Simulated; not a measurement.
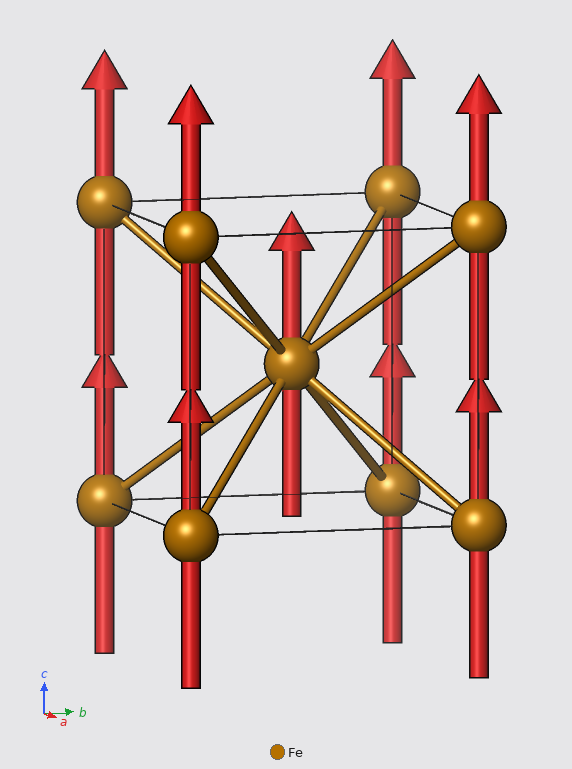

View slightly off an axis, drawn as a ball-and-stick model. One cell (the run's own, in a reduced setting) is framed, with atoms on its boundary repeated. Arrows are the site magnetic moments above 0.25 μB; longer means larger, and red and blue are up and down (without spin-orbit coupling the axis itself is arbitrary).

This is the state reached for Fe. Computational set-up: DFT PBE, scalar-relativistic, plane waves, PAW, a plane-wave cutoff of 420 eV, k-points about 0.27 Å⁻¹ apart, Gaussian smearing of 0.05 eV, collinear spins.

Q: Describe the spin arrangement.

A: Ferromagnetic (within this cell). Site moments: 2 Fe +2.3 μB. The net spin moment of the whole cell is 4.5 μB.

The starting point was the standard structure of this element. Earlier steps of the study, as a rule a relaxation of our own, may have changed the cell and positions, so they can lie some per cent off the listed ones. An electronic-structure calculation with the program was run on it.

At this level of theory the run's own cell isn't at rest (stretched, at -6 GPa), so its distances can differ from those at equilibrium, the more so the softer the solid, and its magnetic state may change on relaxation.

Cost: the PBE single point behind this (2 atoms in its input) took 56 s (wall time) on 4 threads of Intel Xeon at 2.5 GHz (Skylake/Cascade Lake), with a peak memory of 0.62 GiB. The command was `dft run input.yaml --threads 4 --pin off --max-ram 9216MiB --backend cpu --events-out ev --progress --plain --runs-dir out`. The host was shared, so the time is rough. The program was a development build.
